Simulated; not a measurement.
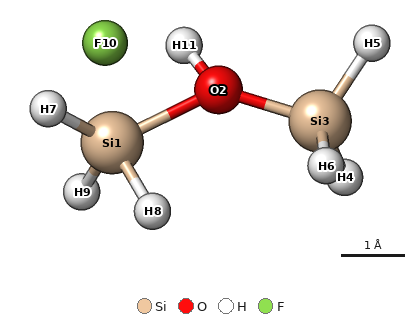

*The starting structure (ball-and-stick view, seen at a tilt; atoms are numbered from 1 in the order of the input).*

Bond lengths as drawn: H–O 1.10 Å, H–Si 1.50 to 1.53 Å and O–Si 1.71 to 1.90 Å.

## Molecular dynamics, with input and output: Si₂H₇OF (part 1 of 3)

The run: molecular dynamics of Si₂H₇OF. Method and program: RKS PBE-D4/def2-SVP.

It belongs to a series of runs on one base structure; here: dynamics from the highest image of the converged band. Figures and captions count atoms from 1; the log counts them from 0 in places.

## The input
```yaml
crystal:
  periodic: [false, false, false]
  atoms:
    - { symbol: Si, position_ang: [0.129867, -0.149194, 0.010537] }
    - { symbol: O, position_ang: [-0.135606, -0.607111, 1.840304] }
    - { symbol: Si, position_ang: [-1.384612, -0.380016, 2.991112] }
    - { symbol: H, position_ang: [-2.579456, -1.207646, 2.619244] }
    - { symbol: H, position_ang: [-0.828965, -0.825006, 4.309558] }
    - { symbol: H, position_ang: [-1.721252, 1.077385, 2.996179] }
    - { symbol: H, position_ang: [1.339826, 0.654991, -0.36692] }
    - { symbol: H, position_ang: [-0.922958, 0.948012, 0.181226] }
    - { symbol: H, position_ang: [-0.504839, -1.000378, -1.052612] }
    - { symbol: F, position_ang: [1.254458, -1.610326, 0.493988] }
    - { symbol: H, position_ang: [0.600937, -1.385612, 1.600182] }
basis:
  gaussian: { orbitals: def2-SVP }
hamiltonian:
  xc: pbe
  dispersion: d4
md:
  timestep: 0.5
  n_steps: 200
  ensemble: nve
  temperature: 100.0
  initial_velocities: maxwell_boltzmann
  seed: 2231
```

Machine: 2 threads of Arm Neoverse V1, 24 GiB of memory available, shared host.

Launch command:
```bash
dft run input.yaml --threads 2 --pin off --max-ram 3072MiB --backend cpu --events-out ev --progress --plain --runs-dir out
```

## Log
```
Engine: dft, aarch64-unknown-linux-gnu
Functional definition: PBE
  parameter kappa = 0.804
  parameter beta = 0.06672455060314922
  exchange = pbe_x(kappa = kappa, mu = beta*pi^2/3)
  correlation = pbe_c(beta = beta)
1089 factors; their error is unknown
mean field evaluation 1: about -20607.1916 eV, gradient 5.2e1 eV
mean field evaluation 2: about -20593.4601 eV, gradient 1.0e2 eV
mean field evaluation 4: about -20611.8677 eV, gradient 8.0e0 eV
mean field evaluation 8: about -20611.9719 eV, gradient 2.0e-1 eV
mean field evaluation 16: about -20611.8931 eV, gradient 4.4e-5 eV
mean field -20611.89310130 eV, -757.4731002297 hartree, gradient 4.4e-5 eV, S^2 0.000000; 0 other end points of the search recorded, 0 dependent functions left out
the calculation of the forces begins
reference -20611.89313910 eV, -757.4731016191 hartree; 26, 26 occupied and 73, 73 virtual orbitals, 1089 factors
md step     0: t =     0.00 fs  T =   100.0 K  F+E_penalty+E_count = -20612.09802003 eV  E_kin = 0.116334 eV  conserved = -20611.98168603 eV  (25 SCF iters)
these checks for a lower state are left out or cut short: starts, cluster_reference, orbital_swaps, neighbouring_geometries, increment
1089 factors; their error is unknown
mean field -20611.89161310 eV, -757.4730455394 hartree, gradient 2.4e-5 eV, S^2 0.000000; 0 other end points of the search recorded, 0 dependent functions left out
the calculation of the forces begins
reference -20611.89165090 eV, -757.4730469286 hartree; 26, 26 occupied and 73, 73 virtual orbitals, 1089 factors
md step     1: t =     0.50 fs  T =    98.7 K  F+E_penalty+E_count = -20612.09650084 eV  E_kin = 0.114832 eV  conserved = -20611.98166847 eV  (28 SCF iters)
[... from here on the SCF iterations and repeated set-up lines of each step are left out, up to the last step ...]
md step     2: t =     1.00 fs  T =    95.1 K  F+E_penalty+E_count = -20612.09224097 eV  E_kin = 0.110608 eV  conserved = -20611.98163304 eV  (29 SCF iters)
md step     3: t =     1.50 fs  T =    89.6 K  F+E_penalty+E_count = -20612.08577405 eV  E_kin = 0.104187 eV  conserved = -20611.98158741 eV  (29 SCF iters)
md step     4: t =     2.00 fs  T =    82.8 K  F+E_penalty+E_count = -20612.07782119 eV  E_kin = 0.096286 eV  conserved = -20611.98153546 eV  (29 SCF iters)
md step     5: t =     2.50 fs  T =    75.4 K  F+E_penalty+E_count = -20612.06919514 eV  E_kin = 0.087710 eV  conserved = -20611.98148477 eV  (29 SCF iters)
md step     6: t =     3.00 fs  T =    68.1 K  F+E_penalty+E_count = -20612.06069241 eV  E_kin = 0.079251 eV  conserved = -20611.98144098 eV  (29 SCF iters)
md step     7: t =     3.50 fs  T =    61.5 K  F+E_penalty+E_count = -20612.05300428 eV  E_kin = 0.071596 eV  conserved = -20611.98140836 eV  (29 SCF iters)
md step     8: t =     4.00 fs  T =    56.1 K  F+E_penalty+E_count = -20612.04664786 eV  E_kin = 0.065258 eV  conserved = -20611.98138954 eV  (22 SCF iters)
md step     9: t =     4.50 fs  T =    52.0 K  F+E_penalty+E_count = -20612.04192279 eV  E_kin = 0.060537 eV  conserved = -20611.98138532 eV  (23 SCF iters)
md step    10: t =     5.00 fs  T =    49.4 K  F+E_penalty+E_count = -20612.03889646 eV  E_kin = 0.057501 eV  conserved = -20611.98139512 eV  (22 SCF iters)
md step    11: t =     5.50 fs  T =    48.1 K  F+E_penalty+E_count = -20612.03741490 eV  E_kin = 0.055998 eV  conserved = -20611.98141677 eV  (22 SCF iters)
md step    12: t =     6.00 fs  T =    47.9 K  F+E_penalty+E_count = -20612.03713756 eV  E_kin = 0.055691 eV  conserved = -20611.98144679 eV  (23 SCF iters)
md step    13: t =     6.50 fs  T =    48.2 K  F+E_penalty+E_count = -20612.03759058 eV  E_kin = 0.056110 eV  conserved = -20611.98148065 eV  (22 SCF iters)
md step    14: t =     7.00 fs  T =    48.8 K  F+E_penalty+E_count = -20612.03823460 eV  E_kin = 0.056720 eV  conserved = -20611.98151429 eV  (22 SCF iters)
md step    15: t =     7.50 fs  T =    49.0 K  F+E_penalty+E_count = -20612.03853791 eV  E_kin = 0.056994 eV  conserved = -20611.98154348 eV  (29 SCF iters)
md step    16: t =     8.00 fs  T =    48.6 K  F+E_penalty+E_count = -20612.03805171 eV  E_kin = 0.056488 eV  conserved = -20611.98156330 eV  (29 SCF iters)
md step    17: t =     8.50 fs  T =    47.2 K  F+E_penalty+E_count = -20612.03648301 eV  E_kin = 0.054913 eV  conserved = -20611.98157017 eV  (29 SCF iters)
md step    18: t =     9.00 fs  T =    44.9 K  F+E_penalty+E_count = -20612.03375258 eV  E_kin = 0.052191 eV  conserved = -20611.98156169 eV  (29 SCF iters)
md step    19: t =     9.50 fs  T =    41.7 K  F+E_penalty+E_count = -20612.03003061 eV  E_kin = 0.048494 eV  conserved = -20611.98153657 eV  (26 SCF iters)
md step    20: t =    10.00 fs  T =    38.0 K  F+E_penalty+E_count = -20612.02574145 eV  E_kin = 0.044244 eV  conserved = -20611.98149714 eV  (29 SCF iters)
md step    21: t =    10.50 fs  T =    34.4 K  F+E_penalty+E_count = -20612.02152410 eV  E_kin = 0.040074 eV  conserved = -20611.98144976 eV  (30 SCF iters)
md step    22: t =    11.00 fs  T =    31.6 K  F+E_penalty+E_count = -20612.01814355 eV  E_kin = 0.036742 eV  conserved = -20611.98140186 eV  (29 SCF iters)
md step    23: t =    11.50 fs  T =    30.1 K  F+E_penalty+E_count = -20612.01636667 eV  E_kin = 0.035004 eV  conserved = -20611.98136274 eV  (29 SCF iters)
md step    24: t =    12.00 fs  T =    30.5 K  F+E_penalty+E_count = -20612.01681540 eV  E_kin = 0.035474 eV  conserved = -20611.98134106 eV  (29 SCF iters)
md step    25: t =    12.50 fs  T =    33.1 K  F+E_penalty+E_count = -20612.01983104 eV  E_kin = 0.038488 eV  conserved = -20611.98134288 eV  (29 SCF iters)
md step    26: t =    13.00 fs  T =    37.8 K  F+E_penalty+E_count = -20612.02538287 eV  E_kin = 0.044013 eV  conserved = -20611.98136947 eV  (29 SCF iters)
md step    27: t =    13.50 fs  T =    44.4 K  F+E_penalty+E_count = -20612.03304905 eV  E_kin = 0.051633 eV  conserved = -20611.98141627 eV  (29 SCF iters)
md step    28: t =    14.00 fs  T =    52.1 K  F+E_penalty+E_count = -20612.04208180 eV  E_kin = 0.060606 eV  conserved = -20611.98147582 eV  (29 SCF iters)
md step    29: t =    14.50 fs  T =    60.2 K  F+E_penalty+E_count = -20612.05153616 eV  E_kin = 0.069999 eV  conserved = -20611.98153686 eV  (29 SCF iters)
md step    30: t =    15.00 fs  T =    67.8 K  F+E_penalty+E_count = -20612.06044012 eV  E_kin = 0.078851 eV  conserved = -20611.98158878 eV  (29 SCF iters)
md step    31: t =    15.50 fs  T =    74.2 K  F+E_penalty+E_count = -20612.06795985 eV  E_kin = 0.086336 eV  conserved = -20611.98162410 eV  (29 SCF iters)
md step    32: t =    16.00 fs  T =    79.0 K  F+E_penalty+E_count = -20612.07352420 eV  E_kin = 0.091886 eV  conserved = -20611.98163774 eV  (29 SCF iters)
md step    33: t =    16.50 fs  T =    81.9 K  F+E_penalty+E_count = -20612.07689466 eV  E_kin = 0.095264 eV  conserved = -20611.98163081 eV  (29 SCF iters)
md step    34: t =    17.00 fs  T =    83.0 K  F+E_penalty+E_count = -20612.07816365 eV  E_kin = 0.096557 eV  conserved = -20611.98160633 eV  (29 SCF iters)
md step    35: t =    17.50 fs  T =    82.6 K  F+E_penalty+E_count = -20612.07770332 eV  E_kin = 0.096134 eV  conserved = -20611.98156931 eV  (29 SCF iters)
md step    36: t =    18.00 fs  T =    81.3 K  F+E_penalty+E_count = -20612.07607876 eV  E_kin = 0.094551 eV  conserved = -20611.98152738 eV  (29 SCF iters)
md step    37: t =    18.50 fs  T =    79.5 K  F+E_penalty+E_count = -20612.07394164 eV  E_kin = 0.092455 eV  conserved = -20611.98148664 eV  (26 SCF iters)
md step    38: t =    19.00 fs  T =    77.8 K  F+E_penalty+E_count = -20612.07193202 eV  E_kin = 0.090480 eV  conserved = -20611.98145205 eV  (29 SCF iters)
md step    39: t =    19.50 fs  T =    76.6 K  F+E_penalty+E_count = -20612.07059688 eV  E_kin = 0.089170 eV  conserved = -20611.98142716 eV  (29 SCF iters)
md step    40: t =    20.00 fs  T =    76.4 K  F+E_penalty+E_count = -20612.07033364 eV  E_kin = 0.088920 eV  conserved = -20611.98141358 eV  (29 SCF iters)
md step    41: t =    20.50 fs  T =    77.3 K  F+E_penalty+E_count = -20612.07136207 eV  E_kin = 0.089951 eV  conserved = -20611.98141144 eV  (29 SCF iters)
md step    42: t =    21.00 fs  T =    79.3 K  F+E_penalty+E_count = -20612.07372102 eV  E_kin = 0.092301 eV  conserved = -20611.98141963 eV  (29 SCF iters)
md step    43: t =    21.50 fs  T =    82.4 K  F+E_penalty+E_count = -20612.07728486 eV  E_kin = 0.095849 eV  conserved = -20611.98143572 eV  (29 SCF iters)
md step    44: t =    22.00 fs  T =    86.3 K  F+E_penalty+E_count = -20612.08179546 eV  E_kin = 0.100338 eV  conserved = -20611.98145712 eV  (29 SCF iters)
md step    45: t =    22.50 fs  T =    90.6 K  F+E_penalty+E_count = -20612.08690348 eV  E_kin = 0.105420 eV  conserved = -20611.98148301 eV  (29 SCF iters)
md step    46: t =    23.00 fs  T =    95.2 K  F+E_penalty+E_count = -20612.09220697 eV  E_kin = 0.110697 eV  conserved = -20611.98150949 eV  (29 SCF iters)
md step    47: t =    23.50 fs  T =    99.5 K  F+E_penalty+E_count = -20612.09730141 eV  E_kin = 0.115767 eV  conserved = -20611.98153424 eV  (29 SCF iters)
md step    48: t =    24.00 fs  T =   103.4 K  F+E_penalty+E_count = -20612.10182275 eV  E_kin = 0.120269 eV  conserved = -20611.98155357 eV  (29 SCF iters)
md step    49: t =    24.50 fs  T =   106.5 K  F+E_penalty+E_count = -20612.10549580 eV  E_kin = 0.123930 eV  conserved = -20611.98156543 eV  (29 SCF iters)
md step    50: t =    25.00 fs  T =   108.8 K  F+E_penalty+E_count = -20612.10817501 eV  E_kin = 0.126608 eV  conserved = -20611.98156722 eV  (29 SCF iters)
md step    51: t =    25.50 fs  T =   110.3 K  F+E_penalty+E_count = -20612.10988212 eV  E_kin = 0.128325 eV  conserved = -20611.98155686 eV  (29 SCF iters)
md step    52: t =    26.00 fs  T =   111.1 K  F+E_penalty+E_count = -20612.11083024 eV  E_kin = 0.129296 eV  conserved = -20611.98153392 eV  (29 SCF iters)
md step    53: t =    26.50 fs  T =   111.7 K  F+E_penalty+E_count = -20612.11142522 eV  E_kin = 0.129924 eV  conserved = -20611.98150120 eV  (29 SCF iters)
md step    54: t =    27.00 fs  T =   112.4 K  F+E_penalty+E_count = -20612.11223028 eV  E_kin = 0.130768 eV  conserved = -20611.98146223 eV  (29 SCF iters)
md step    55: t =    27.50 fs  T =   113.9 K  F+E_penalty+E_count = -20612.11389753 eV  E_kin = 0.132474 eV  conserved = -20611.98142378 eV  (26 SCF iters)
md step    56: t =    28.00 fs  T =   116.6 K  F+E_penalty+E_count = -20612.11706138 eV  E_kin = 0.135668 eV  conserved = -20611.98139368 eV  (29 SCF iters)
md step    57: t =    28.50 fs  T =   121.1 K  F+E_penalty+E_count = -20612.12221533 eV  E_kin = 0.140836 eV  conserved = -20611.98137928 eV  (29 SCF iters)
md step    58: t =    29.00 fs  T =   127.4 K  F+E_penalty+E_count = -20612.12959875 eV  E_kin = 0.148213 eV  conserved = -20611.98138528 eV  (29 SCF iters)
md step    59: t =    29.50 fs  T =   135.6 K  F+E_penalty+E_count = -20612.13912521 eV  E_kin = 0.157714 eV  conserved = -20611.98141157 eV  (29 SCF iters)
md step    60: t =    30.00 fs  T =   145.2 K  F+E_penalty+E_count = -20612.15037975 eV  E_kin = 0.168925 eV  conserved = -20611.98145481 eV  (29 SCF iters)
md step    61: t =    30.50 fs  T =   155.7 K  F+E_penalty+E_count = -20612.16268416 eV  E_kin = 0.181178 eV  conserved = -20611.98150639 eV  (30 SCF iters)
md step    62: t =    31.00 fs  T =   166.5 K  F+E_penalty+E_count = -20612.17522538 eV  E_kin = 0.193669 eV  conserved = -20611.98155645 eV  (30 SCF iters)
md step    63: t =    31.50 fs  T =   176.7 K  F+E_penalty+E_count = -20612.18720879 eV  E_kin = 0.205613 eV  conserved = -20611.98159582 eV  (29 SCF iters)
md step    64: t =    32.00 fs  T =   186.0 K  F+E_penalty+E_count = -20612.19800323 eV  E_kin = 0.216384 eV  conserved = -20611.98161908 eV  (29 SCF iters)
md step    65: t =    32.50 fs  T =   193.9 K  F+E_penalty+E_count = -20612.20724082 eV  E_kin = 0.225619 eV  conserved = -20611.98162182 eV  (30 SCF iters)
md step    66: t =    33.00 fs  T =   200.5 K  F+E_penalty+E_count = -20612.21486708 eV  E_kin = 0.233262 eV  conserved = -20611.98160527 eV  (29 SCF iters)
md step    67: t =    33.50 fs  T =   205.9 K  F+E_penalty+E_count = -20612.22112503 eV  E_kin = 0.239551 eV  conserved = -20611.98157416 eV  (29 SCF iters)
md step    68: t =    34.00 fs  T =   210.6 K  F+E_penalty+E_count = -20612.22649011 eV  E_kin = 0.244956 eV  conserved = -20611.98153437 eV  (30 SCF iters)
md step    69: t =    34.50 fs  T =   215.0 K  F+E_penalty+E_count = -20612.23157673 eV  E_kin = 0.250084 eV  conserved = -20611.98149319 eV  (30 SCF iters)
md step    70: t =    35.00 fs  T =   219.7 K  F+E_penalty+E_count = -20612.23703028 eV  E_kin = 0.255574 eV  conserved = -20611.98145660 eV  (29 SCF iters)
md step    71: t =    35.50 fs  T =   225.2 K  F+E_penalty+E_count = -20612.24342850 eV  E_kin = 0.261999 eV  conserved = -20611.98142967 eV  (29 SCF iters)
md step    72: t =    36.00 fs  T =   231.9 K  F+E_penalty+E_count = -20612.25120058 eV  E_kin = 0.269785 eV  conserved = -20611.98141569 eV  (29 SCF iters)
md step    73: t =    36.50 fs  T =   240.0 K  F+E_penalty+E_count = -20612.26057374 eV  E_kin = 0.279158 eV  conserved = -20611.98141581 eV  (26 SCF iters)
md step    74: t =    37.00 fs  T =   249.4 K  F+E_penalty+E_count = -20612.27155022 eV  E_kin = 0.290122 eV  conserved = -20611.98142859 eV  (29 SCF iters)
md step    75: t =    37.50 fs  T =   260.0 K  F+E_penalty+E_count = -20612.28391946 eV  E_kin = 0.302466 eV  conserved = -20611.98145371 eV  (29 SCF iters)
md step    76: t =    38.00 fs  T =   271.5 K  F+E_penalty+E_count = -20612.29729014 eV  E_kin = 0.315804 eV  conserved = -20611.98148638 eV  (29 SCF iters)
md step    77: t =    38.50 fs  T =   283.4 K  F+E_penalty+E_count = -20612.31115670 eV  E_kin = 0.329635 eV  conserved = -20611.98152150 eV  (29 SCF iters)
md step    78: t =    39.00 fs  T =   295.2 K  F+E_penalty+E_count = -20612.32497979 eV  E_kin = 0.343426 eV  conserved = -20611.98155411 eV  (29 SCF iters)
md step    79: t =    39.50 fs  T =   306.6 K  F+E_penalty+E_count = -20612.33827087 eV  E_kin = 0.356693 eV  conserved = -20611.98157837 eV  (30 SCF iters)
md step    80: t =    40.00 fs  T =   317.3 K  F+E_penalty+E_count = -20612.35067136 eV  E_kin = 0.369079 eV  conserved = -20611.98159196 eV  (30 SCF iters, 3 dispersion substeps)
md step    81: t =    40.50 fs  T =   327.0 K  F+E_penalty+E_count = -20612.36199710 eV  E_kin = 0.380403 eV  conserved = -20611.98159387 eV  (28 SCF iters, 3 dispersion substeps)
md step    82: t =    41.00 fs  T =   335.8 K  F+E_penalty+E_count = -20612.37224753 eV  E_kin = 0.390661 eV  conserved = -20611.98158633 eV  (28 SCF iters, 3 dispersion substeps)
md step    83: t =    41.50 fs  T =   343.8 K  F+E_penalty+E_count = -20612.38157243 eV  E_kin = 0.400000 eV  conserved = -20611.98157281 eV  (28 SCF iters, 3 dispersion substeps)
md step    84: t =    42.00 fs  T =   351.3 K  F+E_penalty+E_count = -20612.39021677 eV  E_kin = 0.408661 eV  conserved = -20611.98155611 eV  (29 SCF iters, 3 dispersion substeps)
md step    85: t =    42.50 fs  T =   358.4 K  F+E_penalty+E_count = -20612.39847032 eV  E_kin = 0.416932 eV  conserved = -20611.98153878 eV  (29 SCF iters, 3 dispersion substeps)
md step    86: t =    43.00 fs  T =   365.4 K  F+E_penalty+E_count = -20612.40663468 eV  E_kin = 0.425114 eV  conserved = -20611.98152080 eV  (29 SCF iters, 3 dispersion substeps)
md step    87: t =    43.50 fs  T =   372.6 K  F+E_penalty+E_count = -20612.41501479 eV  E_kin = 0.433512 eV  conserved = -20611.98150276 eV  (29 SCF iters, 3 dispersion substeps)
md step    88: t =    44.00 fs  T =   380.3 K  F+E_penalty+E_count = -20612.42390870 eV  E_kin = 0.442422 eV  conserved = -20611.98148633 eV  (29 SCF iters, 3 dispersion substeps)
md step    89: t =    44.50 fs  T =   388.6 K  F+E_penalty+E_count = -20612.43357748 eV  E_kin = 0.452102 eV  conserved = -20611.98147529 eV  (29 SCF iters, 3 dispersion substeps)
md step    90: t =    45.00 fs  T =   397.7 K  F+E_penalty+E_count = -20612.44418898 eV  E_kin = 0.462714 eV  conserved = -20611.98147542 eV  (29 SCF iters, 3 dispersion substeps)
md step    91: t =    45.50 fs  T =   407.7 K  F+E_penalty+E_count = -20612.45574701 eV  E_kin = 0.474259 eV  conserved = -20611.98148813 eV  (26 SCF iters, 3 dispersion substeps)
md step    92: t =    46.00 fs  T =   418.2 K  F+E_penalty+E_count = -20612.46805157 eV  E_kin = 0.486538 eV  conserved = -20611.98151384 eV  (28 SCF iters, 3 dispersion substeps)
md step    93: t =    46.50 fs  T =   429.1 K  F+E_penalty+E_count = -20612.48069763 eV  E_kin = 0.499149 eV  conserved = -20611.98154890 eV  (29 SCF iters, 3 dispersion substeps)
md step    94: t =    47.00 fs  T =   439.7 K  F+E_penalty+E_count = -20612.49312830 eV  E_kin = 0.511541 eV  conserved = -20611.98158744 eV  (29 SCF iters, 3 dispersion substeps)
md step    95: t =    47.50 fs  T =   449.7 K  F+E_penalty+E_count = -20612.50472352 eV  E_kin = 0.523100 eV  conserved = -20611.98162328 eV  (29 SCF iters, 3 dispersion substeps)
md step    96: t =    48.00 fs  T =   458.4 K  F+E_penalty+E_count = -20612.51490097 eV  E_kin = 0.533250 eV  conserved = -20611.98165110 eV  (29 SCF iters, 3 dispersion substeps)
md step    97: t =    48.50 fs  T =   465.5 K  F+E_penalty+E_count = -20612.52320949 eV  E_kin = 0.541543 eV  conserved = -20611.98166618 eV  (29 SCF iters, 3 dispersion substeps)
md step    98: t =    49.00 fs  T =   470.8 K  F+E_penalty+E_count = -20612.52940583 eV  E_kin = 0.547742 eV  conserved = -20611.98166387 eV  (29 SCF iters, 3 dispersion substeps)
md step    99: t =    49.50 fs  T =   474.4 K  F+E_penalty+E_count = -20612.53351310 eV  E_kin = 0.551869 eV  conserved = -20611.98164369 eV  (29 SCF iters, 3 dispersion substeps)
md step   100: t =    50.00 fs  T =   476.4 K  F+E_penalty+E_count = -20612.53584026 eV  E_kin = 0.554233 eV  conserved = -20611.98160710 eV  (29 SCF iters, 3 dispersion substeps)
md step   101: t =    50.50 fs  T =   477.4 K  F+E_penalty+E_count = -20612.53695711 eV  E_kin = 0.555397 eV  conserved = -20611.98156007 eV  (29 SCF iters, 3 dispersion substeps)
md step   102: t =    51.00 fs  T =   478.0 K  F+E_penalty+E_count = -20612.53760015 eV  E_kin = 0.556088 eV  conserved = -20611.98151184 eV  (29 SCF iters, 3 dispersion substeps)
md step   103: t =    51.50 fs  T =   478.8 K  F+E_penalty+E_count = -20612.53851797 eV  E_kin = 0.557043 eV  conserved = -20611.98147452 eV  (29 SCF iters, 3 dispersion substeps)
md step   104: t =    52.00 fs  T =   480.4 K  F+E_penalty+E_count = -20612.54028829 eV  E_kin = 0.558831 eV  conserved = -20611.98145759 eV  (29 SCF iters, 3 dispersion substeps)
md step   105: t =    52.50 fs  T =   482.8 K  F+E_penalty+E_count = -20612.54317793 eV  E_kin = 0.561715 eV  conserved = -20611.98146269 eV  (29 SCF iters, 3 dispersion substeps)
md step   106: t =    53.00 fs  T =   486.2 K  F+E_penalty+E_count = -20612.54711112 eV  E_kin = 0.565627 eV  conserved = -20611.98148398 eV  (29 SCF iters, 3 dispersion substeps)
md step   107: t =    53.50 fs  T =   490.2 K  F+E_penalty+E_count = -20612.55175857 eV  E_kin = 0.570248 eV  conserved = -20611.98151068 eV  (28 SCF iters, 3 dispersion substeps)
md step   108: t =    54.00 fs  T =   494.4 K  F+E_penalty+E_count = -20612.55670429 eV  E_kin = 0.575172 eV  conserved = -20611.98153213 eV  (29 SCF iters, 3 dispersion substeps)
```

Timing: the PBE-D4/def2-SVP dynamics run behind this (11 atoms in its input) needed 6 min of wall time on 2 threads of Arm Neoverse V1. The machine was shared, and the program was a development build.
